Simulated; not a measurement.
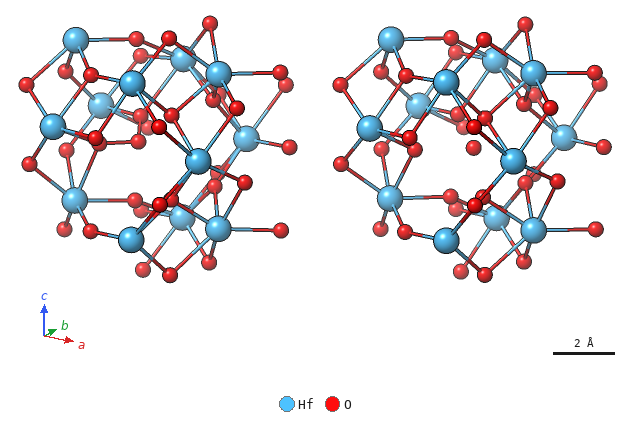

Two geometries of a defect cell of composition Hf31O65, drawn at one scale. One is the start of a relaxation, the other its converged end. Style: ball-and-stick. Shown: the atoms within 5.0 Å of the atom that moves most (axes of the cell of the calculation (origin shifted)), slightly off an axis.

All numbers below come from DFT, PBEsol, PAW, plane waves. Settings: plane-wave cutoff 420 eV; k-point mesh 1 × 1 × 1; mesh shifted by (0.25, 0.25, 0.25); no spin polarisation; atoms relaxed in a fixed cell; force threshold 0.03 eV/Å; at most 80 steps.

### Which of the two is the end point?

The left one is the relaxed one. The atom that moves furthest is an O atom (0.80 Å roughly along [−3 1 0]). By element the largest moves are O 0.80 Å, Hf 0.12 Å. The lattice vectors keep their values. Some distances before and after: O–O 2.019 → 1.333 Å, O–O 2.001 → 1.376 Å, Hf–O 2.076 → 2.358 Å, Hf–Hf 3.344 → 3.556 Å. New bonds form, among them: O–O (2.00 → 1.38 Å), O–O (2.02 → 1.33 Å). Among the angles between lasting bonds that change: Hf–O–Hf 107.0° → 113.7°, Hf–O–Hf 98.4° → 104.9°, Hf–O–Hf 105.0° → 111.4°. The energy falls by 4.503 eV per cell of the calculation in 10 geometry steps. The largest force component goes from 2 to 0.024 eV/Å. The run took 24 s on 1 × NVIDIA GB300 Max-Q with 8 threads of Arm Neoverse-V2, peak memory 2.1 GiB.
